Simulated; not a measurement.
**RPA@B3LYP/cc-pVDZ-DK (sfX2C, density fitting with def2-universal-jkfit) run of BrF2HSi (SMILES F[SiH](F)Br)**

What is the vertical ionisation energy of BrF2HSi at RPA@B3LYP/cc-pVDZ-DK (sfX2C, density fitting with def2-universal-jkfit)? 

The results are computed with an electronic-structure code.

## 1. The system as given

BrF2HSi has 5 atoms, charge 0, and is taken as a singlet. SMILES: `F[SiH](F)Br`. Geometry: relaxed at PBE0-D4/def2-TZVP.

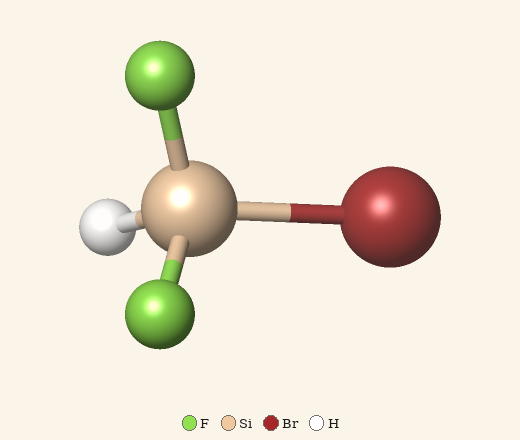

The structure, seen from a chosen angle (fluorine green, silicon light orange, bromine red, hydrogen white).

## 2. The energy at RPA@B3LYP/cc-pVDZ-DK (sfX2C, density fitting with def2-universal-jkfit)

molecule.yaml

```yaml
crystal:
  periodic: [false, false, false]
  atoms:
    - {symbol: F, position_ang: [-0.224900, -0.396300, 1.531900]}
    - {symbol: Si, position_ang: [0.124200, 0.002500, 0.045800]}
    - {symbol: F, position_ang: [0.210200, 1.576700, -0.017200]}
    - {symbol: Br, position_ang: [-1.476800, -0.678900, -1.271900]}
    - {symbol: H, position_ang: [1.417200, -0.577700, -0.330000]}
basis:
  gaussian: {orbitals: cc-pVDZ-DK.json, fitting: {mean_field: def2-universal-jkfit}}
hamiltonian: {xc: {name: B3LYP}, pseudopotentials: {relativity: scalar}}
correlation: {method: rpa, electrons: all}
```

The basis set cc-pVDZ-DK is read from a file made from the Basis Set Exchange's data (not shown).

Run with:

```sh
$ dft run molecule.yaml --threads 1 --pin off --max-ram 2610MiB --events-out events.jsonl --progress --plain --runs-dir runs
```

Standard output:

```text
Warning: RAYON_NUM_THREADS=1 ignored (pool sized by the plan → 1); use --threads N
Functional definition: B3LYP
  name "B3LYP"
  parameter a0 = 0.2
  parameter ax = 0.72
  parameter ac = 0.81
  exchange = (1 - a0 - ax)*slater_x + ax*b88_x + a0*exact_x
  correlation = (1 - ac)*vwn_rpa_c + ac*lyp_c
566 factors; integrals over basis functions are off by at most 3.2e-1 eV
mean field evaluation 1: about -84269.4354 eV, gradient 4.1e1 eV
mean field evaluation 2: about -84269.4379 eV, gradient 4.1e1 eV
mean field evaluation 4: about -84271.8891 eV, gradient 2.2e0 eV
mean field evaluation 8: about -84271.9031 eV, gradient 5.3e-2 eV
mean field evaluation 16: about -84271.9031 eV, gradient 4.2e-6 eV
mean field -84271.90311534 eV, -3096.9353179411 hartree, gradient 4.2e-6 eV, S^2 0.000000; 0 other end points of the search recorded, 0 dependent functions left out
reference -84182.25190783 eV, -3093.6406968329 hartree; 34, 34 occupied and 44, 44 virtual orbitals, 566 factors
Total energy: -84205.63092645 eV, -3094.4998599206 hartree
Relativity: scalar
```

It took 1.6 s on 1 thread of Intel Xeon 6975P-C (Granite Rapids), shared host; peak memory 0.16 GiB.

## 3. The doublet cation, same level

Edit molecule.yaml of step 2 so:

```diff
@@ -10,3 +10,5 @@
   gaussian: {orbitals: cc-pVDZ-DK.json, fitting: {mean_field: def2-universal-jkfit}}
+correlation: {method: rpa, electrons: all}
+total_charge: 1
+magnetization: {spin_polarized: false, initial_magnetization: 1}
 hamiltonian: {xc: {name: B3LYP}, pseudopotentials: {relativity: scalar}}
-correlation: {method: rpa, electrons: all}
```

The basis set cc-pVDZ-DK is read from a file made from the Basis Set Exchange's data (not shown).

Run with:

```sh
$ dft run molecule.yaml --threads 1 --pin off --max-ram 2610MiB --events-out events.jsonl --progress --plain --runs-dir runs
```

Standard output, cut to the lines that bear on the results:

```text
Warning: RAYON_NUM_THREADS=1 ignored (pool sized by the plan → 1); use --threads N
Functional definition: B3LYP
  name "B3LYP"
[...]
566 factors; integrals over basis functions are off by at most 3.2e-1 eV
[...]
mean field -84260.16821946 eV, -3096.5040684719 hartree, gradient 1.6e-6 eV, S^2 0.750000; 5 other end points of the search recorded, 0 dependent functions left out
[...]
reference -84170.74529919 eV, -3093.2178367651 hartree; 34, 33 occupied and 44, 45 virtual orbitals, 566 factors
Total energy: -84194.01201867 eV, -3094.0728729352 hartree
Relativity: scalar
```

Wall time 14 s (1 thread of Intel Xeon 6975P-C (Granite Rapids), shared host); peak memory 0.24 GiB.

## 4. Results

Level: RPA@B3LYP/cc-pVDZ-DK (sfX2C, density fitting with def2-universal-jkfit).

| quantity | value |
| --- | --- |
| singlet BrF2HSi: total energy | -3094.49986 Eh |
| singlet BrF2HSi: RPA correlation energy | -859.2 mEh |
| doublet cation: total energy | -3094.07287 Eh |
| doublet cation: RPA correlation energy | -855.0 mEh |
| doublet cation: ⟨S²⟩ | 0.750 |
| vertical ionisation energy (to the doublet cation) | 11.619 eV |

Removing an electron at fixed nuclei costs 11.62 eV (268 kcal/mol).
